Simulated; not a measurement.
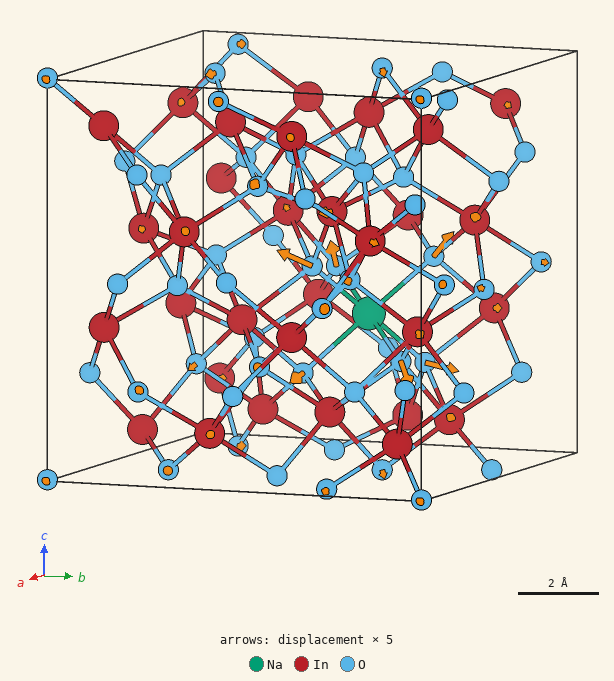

A relaxation of a defect cell of composition NaIn31O48 (cell charge +1). The starting structure is drawn; orange arrows show the displacements, 5 times their true length.

The picture is a ball-and-stick view of the cell of the calculation (origin shifted), seen slightly off an axis.

The atoms of the start lie slightly off their symmetric places, so part of the fall in energy undoes that.

The calculation used DFT, PBEsol, PAW, plane waves. Set-up: plane-wave cutoff 420 eV; k-point mesh 1 × 1 × 1; mesh shifted by (0.25, 0.25, 0.25); collinear spin; atoms relaxed in a fixed cell; force threshold 0.03 eV/Å; at most 80 steps.

> What did the optimiser do to the structure, and how much energy did it gain?

After 4 geometry steps the energy has fallen by 1.100 eV per cell of the calculation. Largest force component: 1 eV/Å at the start, 0.011 eV/Å at the end. An O atom moves most: 0.20 Å along [1 −2 1]. By element the largest moves are O 0.20 Å, In 0.08 Å, Na 0.01 Å. The lattice vectors keep their values. Near-neighbour distances that change, for instance: Na–O 2.153 → 2.342 Å, Na–O 2.180 → 2.345 Å, Na–O 2.193 → 2.333 Å, In–O 2.295 → 2.173 Å. Among the angles between lasting bonds that change: O–In–O 78.3° → 86.3°, Na–O–In 127.9° → 120.5°, O–In–O 79.1° → 86.5°. The program noted that the starting moments weren't kept. The run took 11 s on 1 × NVIDIA GB200 with 8 threads of Arm Neoverse-V2, peak memory 2 GiB.

Limits of the set-up: the cell is charged, on a uniform background, and energies carry no finite-size correction.
